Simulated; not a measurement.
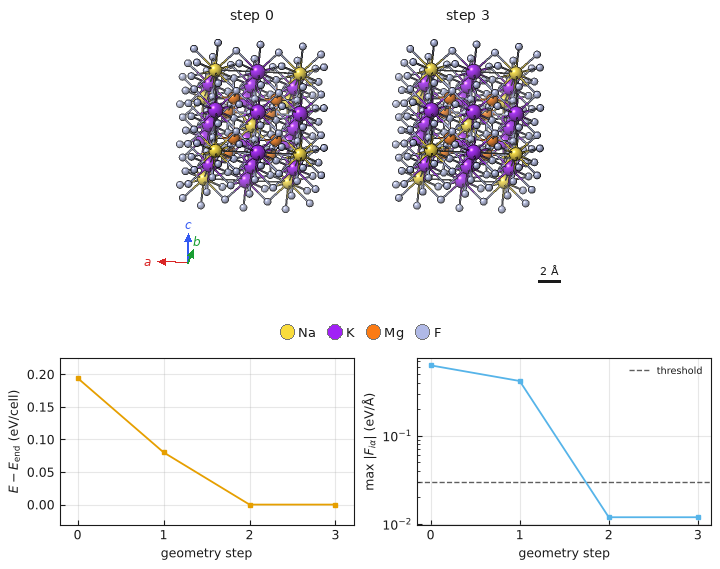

First and last geometry of a relaxation of a defect cell of composition Na$_{2}$K$_{6}$Mg$_{8}$F$_{24}$, with the history of the run. Style: ball-and-stick. Shown: the cell of the calculation, from a free direction.

The calculation used DFT, PBEsol, PAW, plane waves.

The input:
```yaml
crystal:
  lattice:
    - [7.982544, 0.000000, 0.000000]
    - [0.000000, 7.982544, 0.000000]
    - [0.000000, 0.000000, 7.982544]
  atoms:
    - { symbol: Na, position: [0.000813, 0.003392, 0.996354] }
    - { symbol: Na, position: [0.500115, 0.500121, 0.501954] }
    - { symbol: K, position: [0.998463, 0.996672, 0.502956] }
    - { symbol: K, position: [0.999049, 0.502070, 0.998248] }
    - { symbol: K, position: [0.998795, 0.496764, 0.497717] }
    - { symbol: K, position: [0.499604, 0.001579, 0.997138] }
    - { symbol: K, position: [0.498755, 0.002458, 0.499300] }
    - { symbol: K, position: [0.500478, 0.498750, 0.001997] }
    - { symbol: Mg, position: [0.249484, 0.250845, 0.252564] }
    - { symbol: Mg, position: [0.252231, 0.250873, 0.750447] }
    - { symbol: Mg, position: [0.253263, 0.747932, 0.250791] }
    - { symbol: Mg, position: [0.246525, 0.750517, 0.755200] }
    - { symbol: Mg, position: [0.748868, 0.246608, 0.250243] }
    - { symbol: Mg, position: [0.751825, 0.245909, 0.753707] }
    - { symbol: Mg, position: [0.751365, 0.750863, 0.252592] }
    - { symbol: Mg, position: [0.749400, 0.754720, 0.749221] }
    - { symbol: F, position: [0.249598, 0.245449, 0.994660] }
    - { symbol: F, position: [0.245759, 0.252292, 0.497729] }
    - { symbol: F, position: [0.249286, 0.753125, 0.996915] }
    - { symbol: F, position: [0.250144, 0.750280, 0.500718] }
    - { symbol: F, position: [0.750441, 0.246466, 0.005720] }
    - { symbol: F, position: [0.752229, 0.248886, 0.498569] }
    - { symbol: F, position: [0.748434, 0.749643, 0.996357] }
    - { symbol: F, position: [0.749560, 0.754751, 0.499890] }
    - { symbol: F, position: [0.000516, 0.246326, 0.251143] }
    - { symbol: F, position: [0.000089, 0.250697, 0.747052] }
    - { symbol: F, position: [0.996573, 0.749410, 0.248691] }
    - { symbol: F, position: [0.001653, 0.748405, 0.755196] }
    - { symbol: F, position: [0.500197, 0.249869, 0.249131] }
    - { symbol: F, position: [0.495400, 0.246307, 0.749478] }
    - { symbol: F, position: [0.503126, 0.747802, 0.247525] }
    - { symbol: F, position: [0.500242, 0.750853, 0.750043] }
    - { symbol: F, position: [0.251351, 0.003696, 0.248904] }
    - { symbol: F, position: [0.249446, 0.001874, 0.748853] }
    - { symbol: F, position: [0.254451, 0.496450, 0.245413] }
    - { symbol: F, position: [0.249993, 0.498073, 0.749215] }
    - { symbol: F, position: [0.751953, 0.997649, 0.249957] }
    - { symbol: F, position: [0.750538, 0.999437, 0.752992] }
    - { symbol: F, position: [0.750213, 0.500940, 0.247600] }
    - { symbol: F, position: [0.750436, 0.499353, 0.755121] }
  symmetry: { detect: false }
kpoints:
  mp_grid: { grid: [1, 1, 1], shift: [0.25, 0.25, 0.25] }
hamiltonian:
  xc: pbesol
scf:
  occupations: { method: fermi_dirac, width: 0.01 }
relax:
  f_tol: 0.03
  max_steps: 80
  escape_saddle: false
  adjacent_minimum: "off"
output:
  forces: true
  eigenvalues: true
  populations: true
```

Launched with:
```bash
dft run in.yaml --threads 7 --pin off --max-ram 13300MiB --runs-dir r --events-out ev --progress --plain
```

**Read the history and describe the run.**

It converged. The largest move is that of F40, 0.065 Å along [−1 0 −2]. Largest moves by element: F 0.065 Å, Na 0.054 Å, Mg 0.051 Å, K 0.036 Å. The lattice vectors keep their values. Some distances before and after: Na2–F40 2.842 → 2.758 Å, K4–F40 2.776 → 2.849 Å, K3–F24 2.771 → 2.842 Å, Na1–F33 2.840 → 2.772 Å. Among the angles between lasting bonds that change: Mg9–F35–Mg11 176.8° → 179.5°, F21–Mg14–F26 91.8° → 89.2°, F26–Mg14–F30 177.2° → 179.8°. Over 3 geometry steps the energy falls by 0.194 eV per cell of the calculation. The largest force component goes from 0.63 to 0.012 eV/Å.

| step | E − E(0), meV/atom | largest force component, eV/Å |
| --- | --- | --- |
| 0 | 0.00 | 0.6258 |
| 1 | -2.85 | 0.4162 |
| 2 | -4.86 | 0.0119 |
| 3 | -4.86 | 0.0119 |

Limits of the set-up: the periodic images lie only 8.0 Å apart, so the values are limited by the cell's size.

Run time: the PBEsol relaxation behind this (40 atoms in its input) took 11 s (wall time) on 7 threads of Arm Neoverse V2. The host was shared with other jobs. The program was a development build.
